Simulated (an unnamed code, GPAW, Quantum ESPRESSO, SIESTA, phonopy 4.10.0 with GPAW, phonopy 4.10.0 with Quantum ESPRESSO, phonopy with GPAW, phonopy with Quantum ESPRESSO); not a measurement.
**LiBe6Si (Fm-3m): bases and programs for finite displacements**

Aim: the phonons of LiBe6Si (Fm-3m) from the forces of several programs and bases.

Calculated with Quantum ESPRESSO 7.5; DFT LDA, plane waves, GBRV ultrasoft pseudopotentials (first level).

The structure was built from a prototype and need not be the compound's stable phase.

### 1. The starting structure

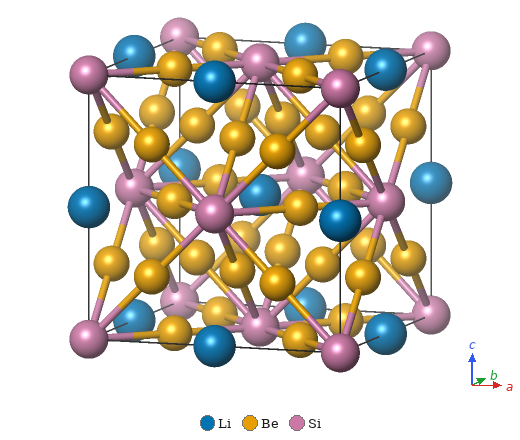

Start, viewed slightly off an axis; lithium blue, beryllium orange, silicon pink. This picture shows the conventional cell, with its axes. Some periodic images of atoms are drawn too.

### 2. A first look

A cheap run with smearing and empty bands tells whether the crystal has a gap, which sets the smearing width and the k meshes later on.

This step: DFT LDA, scalar-relativistic, plane waves, PAW; PAW set soft_1 (unnamed code).

Input file input.yaml:

```yaml
crystal:
  lattice:
    - [0.0, 3.484, 3.484]
    - [3.484, 0.0, 3.484]
    - [3.484, 3.484, 0.0]
  atoms:
    - { symbol: Li, position: [0.5, 0.5, 0.5] }
    - { symbol: Be, position: [0.5, 0.0, 0.0] }
    - { symbol: Be, position: [0.5, 0.5, 0.0] }
    - { symbol: Be, position: [0.0, 0.5, 0.5] }
    - { symbol: Be, position: [0.0, 0.0, 0.5] }
    - { symbol: Be, position: [0.0, 0.5, 0.0] }
    - { symbol: Be, position: [0.5, 0.0, 0.5] }
    - { symbol: Si, position: [0.0, 0.0, 0.0] }
kpoints:
  mp_grid: { grid: [4, 4, 4] }
hamiltonian:
  xc: lda
  pseudopotentials: { kind: paw, paw: { folder: soft_1 }, xc_functional: pbe }
scf:
  occupations: { method: gaussian, width: 0.1 }
output:
  forces: true
  stress: true
  eigenvalues: true
```

Launch:

```bash
dft run input.yaml --threads 4 --pin off --max-ram 9216MiB --backend cpu --events-out ev --progress --plain --runs-dir out
```

Planned after this: relaxing the cell, Quantum ESPRESSO LDA; displaced cells, Quantum ESPRESSO LDA (own cell); from forces to phonons, Quantum ESPRESSO LDA (own cell); relaxing the cell, SIESTA LDA SZ; displaced cells, GPAW LDA szp(dzp); force constants by phonopy, GPAW LDA szp(dzp); the two compared: Quantum ESPRESSO LDA GBRV ultrasoft 45 (own cell) and GPAW LDA szp(dzp); the ladder. Settings of the main run: X LDA, P GBRV ultrasoft, cutoff 45 Ry, smearing width 0.00735 Ry, 10×10×10 k-mesh, own relaxed cell on, 1×1×1 supercell, displacement 0.01 Å, n displaced cells 3.

What does the calculation give for the highest and lowest optical mode, Quantum ESPRESSO LDA GBRV ultrasoft 45 (own cell); and highest optical zone-centre mode (first level)?

In the first level's cell, GPAW LDA szp(dzp) misses Quantum ESPRESSO LDA GBRV ultrasoft 45 by 10 % of its highest frequency (root mean square). With Quantum ESPRESSO LDA the optical modes of LiBe6Si at the zone centre run from 241 to 633 cm⁻¹, so it is stable at Γ. No phonons were obtained from SIESTA LDA SZ.

```
highest and lowest optical mode, Quantum ESPRESSO LDA GBRV ultrasoft 45 (own cell) : 633 and 241 cm⁻¹
highest and lowest optical mode, GPAW LDA szp(dzp)                                 : 690 and 280 cm⁻¹
highest optical zone-centre mode (no LO-TO term) (first level)                     : 633.3 cm⁻¹
```

No row of the table has an imaginary mode at the zone centre; other wavevectors were not solved. These are harmonic frequencies at zero temperature: anharmonic shifts and linewidths and thermal expansion are left out. In a metal the frequencies hang on the k mesh and the smearing, most of all near Kohn anomalies. The runs are without spin polarisation, although the cell has an odd electron count or an open d or f shell, so a magnetic state was not tested. The unnamed code's run uses PAW files made for PBE under another functional. The structure is a hypothetical one, built on a prototype. The electrons are smeared by 0.1 eV in the forces, which acts like an electron temperature; in a metal or semimetal, modes can move by several per cent with it and with the k mesh.

Wall times in the study that this comes from, which may hold more runs than are used here (LDA, LiBe6Si, 8 atoms), on shared hosts:

| program | run | k-mesh | cutoff | basis | supercell | hardware | wall time |
| --- | --- | --- | --- | --- | --- | --- | --- |
| unnamed code | SCF | 4×4×4 | 420 eV | – | – | 4 threads of Arm Neoverse V1 | 0.45 s |

[Host names and launcher messages were left out of these logs when they were recorded.]

[Logs are printed without paths, hosts, clocks, repeated set-up lines and the standing remarks that a program may print on its own settings, such as how far it seeks lower states.]

[Hosts, paths, dates, database ids (printed as entryN), source tags and the programs' standing remarks are cut or masked in the printed files.]
